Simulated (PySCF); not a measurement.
# C3H5GeNSi: core binding energies at several levels of theory, part 2 of 4

PySCF 2.14.0. Atoms count from 0. Earlier steps stand in the parts before.

### Step 5. X-ray photoelectron lines: PBE0, X2C

Job settings and geometry (Å):

```
{"job": {"kind": "xps", "xc": "PBE0"}, "charge": 0, "multiplicity": 1}
N     -2.808334     2.854592    -1.015965
C     -2.501732     1.816294    -0.602349
Ge    -2.025948     0.086732     0.098534
C     -0.141145    -0.048718     0.043939
C      1.076794    -0.155354     0.016719
Si     2.910895    -0.304418    -0.027179
H     -2.532804     0.029638     1.540479
H     -2.679326    -0.965119    -0.798668
H      3.489129     0.447813     1.121932
H      3.412612     0.257097    -1.313046
H      3.277926    -1.745764     0.075012
```

With the program's defaults for keys left out, this is: delta-SCF UKS PBE0, pcX-2 on the ionised atom, pcseg-1 elsewhere, spin-free X2C.

The program printed:

```text
ground state, core basis on atom 0 (N), 157 functions
  cycle   1  E = -2555.42511878  |g| = 4.86e-01
  cycle   2  E = -2555.25943660  |g| = 9.73e-01
  cycle   3  E = -2555.48148262  |g| = 1.76e-01
  cycle   4  E = -2555.48838962  |g| = 4.64e-02
  cycle   5  E = -2555.48873699  |g| = 3.10e-02
  cycle   6  E = -2555.48897458  |g| = 5.45e-03
  cycle   7  E = -2555.48898602  |g| = 1.01e-03
  cycle   8  E = -2555.48898760  |g| = 1.97e-04
  E(ground) = -2555.49187084 Eh
hole in N 1s of atom 0
  cycle   1  E = -2539.91345666  |g| = 1.85e+00
  cycle   2  E = -2535.16409578  |g| = 2.70e+00
  cycle   3  E = -2537.40248016  |g| = 1.93e+00
  cycle   4  E = -2540.54704084  |g| = 3.04e-01
  cycle   5  E = -2540.52536978  |g| = 4.64e-01
  cycle   6  E = -2540.61171704  |g| = 3.65e-02
  cycle   7  E = -2540.61214697  |g| = 3.12e-02
  cycle   8  E = -2540.61251112  |g| = 1.74e-02
  cycle   9  E = -2540.61267627  |g| = 4.52e-03
  cycle  10  E = -2540.61269231  |g| = 1.71e-03
  cycle  11  E = -2540.61270037  |g| = 1.15e-03
  cycle  12  E = -2540.61270345  |g| = 4.62e-04
  E(ion) = -2540.61555380 Eh   <S^2> = 0.7885   hole on atom = 1.000   binding energy = 404.805 eV
ground state, core basis on atom 1 (C), 157 functions
  cycle   1  E = -2555.48204343  |g| = 7.00e-02
  cycle   2  E = -2555.48020499  |g| = 1.01e-01
  cycle   3  E = -2555.48211402  |g| = 3.66e-02
  cycle   4  E = -2555.48239641  |g| = 6.76e-03
  cycle   5  E = -2555.48240719  |g| = 3.68e-04
  E(ground) = -2555.48527545 Eh
hole in C 1s of atom 1
  cycle   1  E = -2544.22435879  |g| = 1.51e+00
  cycle   2  E = -2538.51761983  |g| = 2.60e+00
  cycle   3  E = -2540.89888007  |g| = 1.69e+00
  cycle   4  E = -2544.44105031  |g| = 8.61e-01
  cycle   5  E = -2544.72976607  |g| = 2.57e-01
  cycle   6  E = -2544.74135857  |g| = 2.42e-01
  cycle   7  E = -2544.76972345  |g| = 6.56e-02
  cycle   8  E = -2544.77207893  |g| = 2.67e-02
  cycle   9  E = -2544.77261974  |g| = 6.44e-03
  cycle  10  E = -2544.77269765  |g| = 3.66e-03
  cycle  11  E = -2544.77275999  |g| = 1.86e-03
  cycle  12  E = -2544.77277627  |g| = 6.74e-04
  cycle  13  E = -2544.77277663  |g| = 2.82e-04
  E(ion) = -2544.77562474 Eh   <S^2> = 0.8031   hole on atom = 1.000   binding energy = 291.424 eV
ground state, core basis on atom 3 (C), 157 functions
  cycle   1  E = -2555.48109373  |g| = 6.29e-02
  cycle   2  E = -2555.48063386  |g| = 5.20e-02
  cycle   3  E = -2555.48082797  |g| = 4.46e-02
  cycle   4  E = -2555.48129277  |g| = 6.60e-03
  cycle   5  E = -2555.48130385  |g| = 5.72e-04
  cycle   6  E = -2555.48130467  |g| = 2.68e-04
  E(ground) = -2555.48410268 Eh
hole in C 1s of atom 3
  cycle   1  E = -2544.23279723  |g| = 1.52e+00
  cycle   2  E = -2543.04786390  |g| = 2.03e+00
  cycle   3  E = -2544.67629051  |g| = 5.38e-01
  cycle   4  E = -2544.73776117  |g| = 4.16e-01
  cycle   5  E = -2544.81015089  |g| = 1.46e-01
  cycle   6  E = -2544.81877338  |g| = 5.64e-02
  cycle   7  E = -2544.82049551  |g| = 8.89e-03
  cycle   8  E = -2544.82066006  |g| = 5.03e-03
  cycle   9  E = -2544.82074844  |g| = 3.24e-03
  cycle  10  E = -2544.82079612  |g| = 1.08e-03
  cycle  11  E = -2544.82079615  |g| = 2.19e-04
  E(ion) = -2544.82361238 Eh   <S^2> = 0.8061   hole on atom = 1.000   binding energy = 290.087 eV
ground state, core basis on atom 4 (C), 157 functions
  cycle   1  E = -2555.47977168  |g| = 6.56e-02
  cycle   2  E = -2555.47858081  |g| = 7.52e-02
  cycle   3  E = -2555.47955999  |g| = 4.27e-02
  cycle   4  E = -2555.48001592  |g| = 6.67e-03
  cycle   5  E = -2555.48002796  |g| = 7.63e-04
  cycle   6  E = -2555.48002877  |g| = 1.21e-04
  E(ground) = -2555.48283493 Eh
hole in C 1s of atom 4
  cycle   1  E = -2544.23801669  |g| = 1.52e+00
  cycle   2  E = -2543.00899877  |g| = 2.04e+00
  cycle   3  E = -2544.70681544  |g| = 4.68e-01
  cycle   4  E = -2544.76163029  |g| = 3.61e-01
  cycle   5  E = -2544.81053385  |g| = 1.48e-01
  cycle   6  E = -2544.82012939  |g| = 5.08e-02
  cycle   7  E = -2544.82147338  |g| = 1.32e-02
  cycle   8  E = -2544.82166722  |g| = 6.07e-03
  cycle   9  E = -2544.82178764  |g| = 3.72e-03
  cycle  10  E = -2544.82185723  |g| = 1.47e-03
  cycle  11  E = -2544.82186088  |g| = 2.15e-04
  E(ion) = -2544.82463609 Eh   <S^2> = 0.8069   hole on atom = 1.000   binding energy = 290.024 eV
ground state, core basis on atom 5 (Si), 168 functions
  cycle   1  E = -2555.54145082  |g| = 2.08e-01
  cycle   2  E = -2555.54148410  |g| = 3.03e-02
  cycle   3  E = -2555.54133297  |g| = 3.48e-02
  cycle   4  E = -2555.54155653  |g| = 1.64e-02
  cycle   5  E = -2555.54162369  |g| = 2.13e-03
  cycle   6  E = -2555.54162651  |g| = 6.74e-04
  cycle   7  E = -2555.54162615  |g| = 1.25e-04
  E(ground) = -2555.54445962 Eh
hole in Si 1s of atom 5
  cycle   1  E = -2486.65961810  |g| = 4.38e+00
  cycle   2  E = -2487.05638187  |g| = 1.88e+00
  cycle   3  E = -2487.32502723  |g| = 8.70e-01
  cycle   4  E = -2487.56629494  |g| = 5.60e-01
  cycle   5  E = -2487.72759744  |g| = 1.19e-01
  cycle   6  E = -2487.73257698  |g| = 6.95e-02
  cycle   7  E = -2487.73459498  |g| = 2.12e-02
  cycle   8  E = -2487.73481335  |g| = 4.14e-03
  cycle   9  E = -2487.73482398  |g| = 3.98e-04
  E(ion) = -2487.73764207 Eh   <S^2> = 0.7518   hole on atom = 1.000   binding energy = 1845.117 eV
hole in Si 2p of atom 5
  cycle   1  E = -2551.26965659  |g| = 1.22e+00
  cycle   2  E = -2551.25586213  |g| = 9.53e-01
  cycle   3  E = -2551.45495354  |g| = 5.15e-01
  cycle   4  E = -2551.58826767  |g| = 1.27e-01
  cycle   5  E = -2551.59466815  |g| = 5.42e-02
  cycle   6  E = -2551.59579855  |g| = 2.92e-02
  cycle   7  E = -2551.59616184  |g| = 6.69e-03
  cycle   8  E = -2551.59618821  |g| = 6.71e-04
  cycle   9  E = -2551.59619036  |g| = 3.09e-04
  E(ion) = -2551.59902290 Eh   <S^2> = 0.7524   hole on atom = 1.002   binding energy = 107.361 eV
  2p3/2 = 107.132 eV   2p1/2 = 107.748 eV
```

Wall time 50 s (1 thread of Arm Neoverse V2, shared host); peak memory 0.81 GiB.

Binding energies by hole, beside the orbital energy of the ground state; the difference holds orbital relaxation and, for a density functional, its self-interaction error:

| hole | stands for | environment | ΔSCF (eV; 2p as the shell's mean) | −ε (eV) | ⟨S²⟩ |
| --- | --- | --- | --- | --- | --- |
| N1s on N0 | N0 | nitrile nitrogen | 404.81 | 391.9 | 0.788 |
| C1s on C1 | C1 | nitrile carbon | 291.42 | 279.4 | 0.803 |
| C1s on C3 | C3 | alkyne carbon | 290.09 | 279.1 | 0.806 |
| C1s on C4 | C4 | alkyne carbon | 290.02 | 278.9 | 0.807 |
| Si1s on Si5 | Si5 | silicon bonded to C, 3 H | 1845.12 | 1807.3 | 0.752 |
| Si2p on Si5 | Si5 | silicon bonded to C, 3 H | 107.34 | 100.2 | 0.752 |

With the spin-orbit splitting: Si5 2p3/2 107.13, 2p1/2 107.75 eV. The table gives each 2p level as the mean over the whole 2p shell (two parts 2p3/2, one part 2p1/2), which differs a little from the single hole in the log.

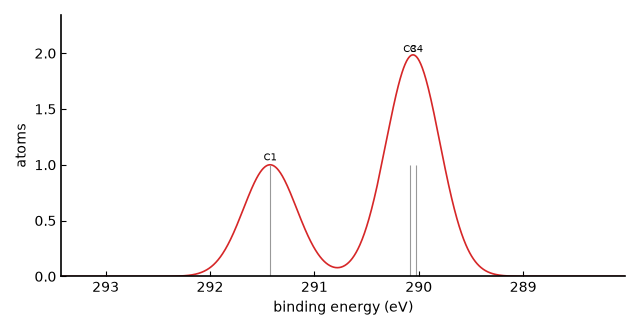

The C1s photoelectron lines, weighted by the number of atoms. Lines are broadened to a width of 0.60 eV (Gaussian).

### Step 6. Core-electron binding energies: PBE, X2C

The job, as its differences from that of step 5:

```diff
@@ -1,2 +1,2 @@
-{"job": {"kind": "xps", "xc": "PBE0"}, "charge": 0, "multiplicity": 1}
+{"job": {"kind": "xps", "xc": "PBE"}, "charge": 0, "multiplicity": 1}
 N     -2.808334     2.854592    -1.015965
```

Method: delta-SCF UKS PBE, pcX-2 on the ionised atom, pcseg-1 elsewhere, spin-free X2C.

The program printed:

```text
ground state, core basis on atom 0 (N), 157 functions
  cycle   1  E = -2555.33321503  |g| = 5.59e-01
  cycle   2  E = -2554.92732506  |g| = 1.36e+00
  cycle   3  E = -2555.37267944  |g| = 4.31e-01
  cycle   4  E = -2555.41492336  |g| = 7.87e-02
  cycle   5  E = -2555.41490262  |g| = 8.47e-02
  cycle   6  E = -2555.41668036  |g| = 1.91e-02
  cycle   7  E = -2555.41679387  |g| = 3.61e-03
  cycle   8  E = -2555.41679918  |g| = 7.21e-04
  cycle   9  E = -2555.41679749  |g| = 1.75e-04
  E(ground) = -2555.42080980 Eh
hole in N 1s of atom 0
  cycle   1  E = -2539.85745603  |g| = 1.86e+00
  cycle   2  E = -2534.50885561  |g| = 2.94e+00
  cycle   3  E = -2530.52014593  |g| = 2.56e+00
  cycle   4  E = -2540.18579388  |g| = 8.82e-01
  cycle   5  E = -2535.10306463  |g| = 1.96e+00
  cycle   6  E = -2540.38097512  |g| = 6.52e-01
  cycle   7  E = -2540.51117226  |g| = 2.86e-01
  cycle   8  E = -2540.54480104  |g| = 1.45e-01
  cycle   9  E = -2540.55686740  |g| = 2.16e-02
  cycle  10  E = -2540.55710835  |g| = 1.62e-02
  cycle  11  E = -2540.55726517  |g| = 3.49e-03
  cycle  12  E = -2540.55727101  |g| = 7.63e-04
  cycle  13  E = -2540.55727122  |g| = 4.18e-04
  E(ion) = -2540.56124019 Eh   <S^2> = 0.7750   hole on atom = 1.000   binding energy = 404.349 eV
ground state, core basis on atom 1 (C), 157 functions
  cycle   1  E = -2555.40912799  |g| = 8.70e-02
  cycle   2  E = -2555.40231659  |g| = 1.83e-01
  cycle   3  E = -2555.40887169  |g| = 6.04e-02
  cycle   4  E = -2555.40956585  |g| = 2.18e-02
  cycle   5  E = -2555.40968649  |g| = 3.72e-03
  cycle   6  E = -2555.40968921  |g| = 2.48e-04
  E(ground) = -2555.41367511 Eh
hole in C 1s of atom 1
  cycle   1  E = -2544.16647675  |g| = 1.52e+00
  cycle   2  E = -2537.33483770  |g| = 2.95e+00
  cycle   3  E = -2538.56115921  |g| = 1.89e+00
  cycle   4  E = -2539.36104103  |g| = 2.16e+00
  cycle   5  E = -2544.57771081  |g| = 5.43e-01
  cycle   6  E = -2544.51310417  |g| = 6.56e-01
  cycle   7  E = -2544.71124719  |g| = 1.08e-01
  cycle   8  E = -2544.71371262  |g| = 9.41e-02
  cycle   9  E = -2544.71791338  |g| = 2.02e-02
  cycle  10  E = -2544.71813450  |g| = 1.05e-02
  cycle  11  E = -2544.71819515  |g| = 5.54e-03
  cycle  12  E = -2544.71821950  |g| = 1.04e-03
  cycle  13  E = -2544.71821967  |g| = 3.94e-04
  E(ion) = -2544.72218228 Eh   <S^2> = 0.7790   hole on atom = 1.000   binding energy = 290.930 eV
ground state, core basis on atom 3 (C), 157 functions
  cycle   1  E = -2555.40821572  |g| = 7.77e-02
  cycle   2  E = -2555.40587972  |g| = 1.02e-01
  cycle   3  E = -2555.40680293  |g| = 8.20e-02
  cycle   4  E = -2555.40842162  |g| = 1.67e-02
  cycle   5  E = -2555.40849415  |g| = 5.99e-03
  cycle   6  E = -2555.40850256  |g| = 8.34e-04
  cycle   7  E = -2555.40850138  |g| = 1.85e-04
  E(ground) = -2555.41238050 Eh
hole in C 1s of atom 3
  cycle   1  E = -2544.17518241  |g| = 1.53e+00
  cycle   2  E = -2539.71172194  |g| = 3.04e+00
  cycle   3  E = -2544.02231983  |g| = 1.17e+00
  cycle   4  E = -2544.27496501  |g| = 1.03e+00
  cycle   5  E = -2544.71690684  |g| = 2.74e-01
  cycle   6  E = -2544.74723807  |g| = 1.93e-01
  cycle   7  E = -2544.76286350  |g| = 5.49e-02
  cycle   8  E = -2544.76428923  |g| = 1.48e-02
  cycle   9  E = -2544.76442118  |g| = 2.64e-03
  cycle  10  E = -2544.76442906  |g| = 1.05e-03
  cycle  11  E = -2544.76442993  |g| = 4.95e-04
  E(ion) = -2544.76835102 Eh   <S^2> = 0.7826   hole on atom = 1.000   binding energy = 289.639 eV
ground state, core basis on atom 4 (C), 157 functions
  cycle   1  E = -2555.40706859  |g| = 8.30e-02
  cycle   2  E = -2555.40176861  |g| = 1.48e-01
  cycle   3  E = -2555.40616897  |g| = 7.14e-02
  cycle   4  E = -2555.40741354  |g| = 2.11e-02
  cycle   5  E = -2555.40751681  |g| = 2.17e-03
  cycle   6  E = -2555.40751500  |g| = 4.53e-04
  E(ground) = -2555.41140675 Eh
hole in C 1s of atom 4
  cycle   1  E = -2544.18037111  |g| = 1.53e+00
  cycle   2  E = -2537.07886284  |g| = 3.14e+00
  cycle   3  E = -2536.93252866  |g| = 2.58e+00
  cycle   4  E = -2544.37916916  |g| = 8.63e-01
  cycle   5  E = -2543.98357299  |g| = 1.28e+00
  cycle   6  E = -2544.75848218  |g| = 1.05e-01
  cycle   7  E = -2544.75474644  |g| = 1.51e-01
  cycle   8  E = -2544.76534771  |g| = 3.14e-02
  cycle   9  E = -2544.76588353  |g| = 4.84e-03
  cycle  10  E = -2544.76590453  |g| = 2.27e-03
  cycle  11  E = -2544.76591139  |g| = 8.57e-04
  cycle  12  E = -2544.76591122  |g| = 3.63e-04
  E(ion) = -2544.76978426 Eh   <S^2> = 0.7824   hole on atom = 1.000   binding energy = 289.573 eV
ground state, core basis on atom 5 (Si), 168 functions
  cycle   1  E = -2555.47003968  |g| = 2.67e-01
  cycle   2  E = -2555.47002529  |g| = 4.46e-02
  cycle   3  E = -2555.46960720  |g| = 5.41e-02
  cycle   4  E = -2555.46978916  |g| = 4.27e-02
  cycle   5  E = -2555.47025717  |g| = 5.54e-03
  cycle   6  E = -2555.47026172  |g| = 2.05e-03
  cycle   7  E = -2555.47026559  |g| = 7.14e-04
  cycle   8  E = -2555.47026426  |g| = 6.77e-05
  E(ground) = -2555.47421318 Eh
hole in Si 1s of atom 5
  cycle   1  E = -2486.62210929  |g| = 4.41e+00
  cycle   2  E = -2474.41618133  |g| = 4.26e+00
  cycle   3  E = -2439.99662103  |g| = 5.86e+00
  cycle   4  E = -2478.43229959  |g| = 2.47e+00
  cycle   5  E = -2472.71382987  |g| = 2.95e+00
  cycle   6  E = -2487.50014373  |g| = 5.76e-01
  cycle   7  E = -2486.79531000  |g| = 1.31e+00
  cycle   8  E = -2487.61871675  |g| = 4.09e-01
  cycle   9  E = -2487.68285152  |g| = 1.92e-01
  cycle  10  E = -2487.68990327  |g| = 1.82e-01
  cycle  11  E = -2487.70396409  |g| = 7.52e-02
  cycle  12  E = -2487.70679517  |g| = 1.61e-02
  cycle  13  E = -2487.70692843  |g| = 2.89e-03
  cycle  14  E = -2487.70693195  |g| = 7.66e-04
  cycle  15  E = -2487.70693290  |g| = 2.42e-04
  E(ion) = -2487.71086065 Eh   <S^2> = 0.7514   hole on atom = 1.000   binding energy = 1843.935 eV
hole in Si 2p of atom 5
  cycle   1  E = -2551.20807953  |g| = 1.23e+00
  cycle   2  E = -2547.69660692  |g| = 2.23e+00
  cycle   3  E = -2550.64185758  |g| = 1.24e+00
  cycle   4  E = -2551.43553501  |g| = 4.42e-01
  cycle   5  E = -2551.51122465  |g| = 2.26e-01
  cycle   6  E = -2551.52351205  |g| = 1.76e-01
  cycle   7  E = -2551.53561997  |g| = 6.38e-02
  cycle   8  E = -2551.53790938  |g| = 1.53e-02
  cycle   9  E = -2551.53803912  |g| = 3.97e-03
  cycle  10  E = -2551.53804677  |g| = 1.66e-03
  cycle  11  E = -2551.53804907  |g| = 2.28e-04
  E(ion) = -2551.54199881 Eh   <S^2> = 0.7515   hole on atom = 1.002   binding energy = 107.001 eV
  2p3/2 = 106.767 eV   2p1/2 = 107.390 eV
```

Wall time 20 s (1 thread of Arm Neoverse V2, shared host); peak memory 0.55 GiB.

Binding energies by hole, beside the orbital energy of the ground state; the difference holds orbital relaxation and, for a density functional, its self-interaction error:

| hole | stands for | environment | ΔSCF (eV; 2p as the shell's mean) | −ε (eV) | ⟨S²⟩ |
| --- | --- | --- | --- | --- | --- |
| N1s on N0 | N0 | nitrile nitrogen | 404.35 | 381.0 | 0.775 |
| C1s on C1 | C1 | nitrile carbon | 290.93 | 270.0 | 0.779 |
| C1s on C3 | C3 | alkyne carbon | 289.64 | 269.8 | 0.783 |
| C1s on C4 | C4 | alkyne carbon | 289.57 | 269.6 | 0.782 |
| Si1s on Si5 | Si5 | silicon bonded to C, 3 H | 1843.93 | 1784.1 | 0.751 |
| Si2p on Si5 | Si5 | silicon bonded to C, 3 H | 106.97 | 94.7 | 0.752 |

With the spin-orbit splitting: Si5 2p3/2 106.77, 2p1/2 107.39 eV. The table gives each 2p level as the mean over the whole 2p shell (two parts 2p3/2, one part 2p1/2), which differs a little from the single hole in the log.

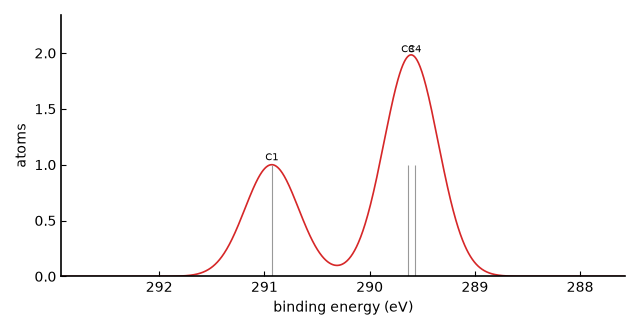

The C1s photoelectron lines, weighted by the number of atoms. Lines are broadened to a width of 0.60 eV (Gaussian).

[end of part 2 of 4]
